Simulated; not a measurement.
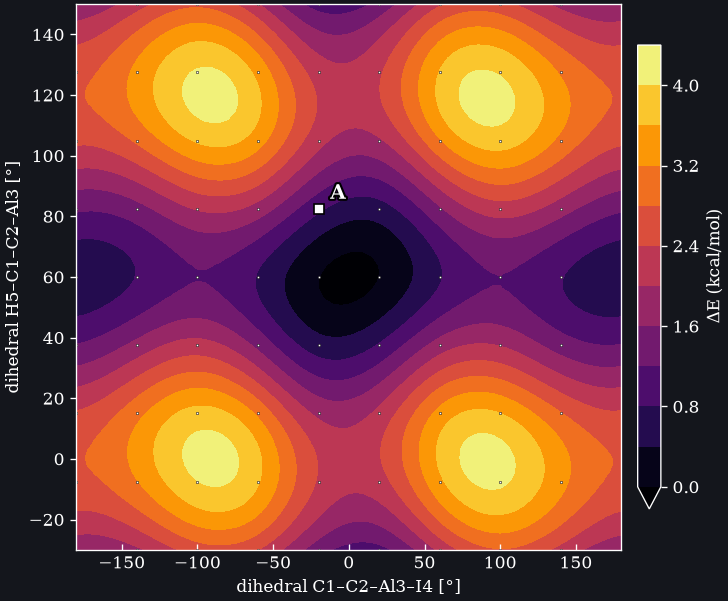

C2H6AlI, SMILES C[CH2][AlH][I]. The first coordinate is: dihedral C1–C2–Al3–I4; the second: dihedral H5–C1–C2–Al3. Nothing is relaxed (all other coordinates rigid). The scan uses a 9 × 9 grid. Points are written as (first, second). All energies are given in kcal/mol relative to the lowest grid point. Method: RKS PBE-D4/def2-SVP.

In the figure: filled contours, dots at the grid points, the point A. Between grid points the surface is interpolated.

> Is A at rest? If not, where is it pushed?

A, at (−20°, 82.5°), is not a stationary point. The computed force is 0.021 kcal/mol for each degree towards larger values of dihedral C1–C2–Al3–I4 and 0.06 kcal/mol for each degree towards smaller values of dihedral H5–C1–C2–Al3.

Cost: the run behind this (10 atoms in its input) took 23 min of wall time on one thread of Arm Neoverse N1. The host was shared, so the time is rough. The program was a development build.
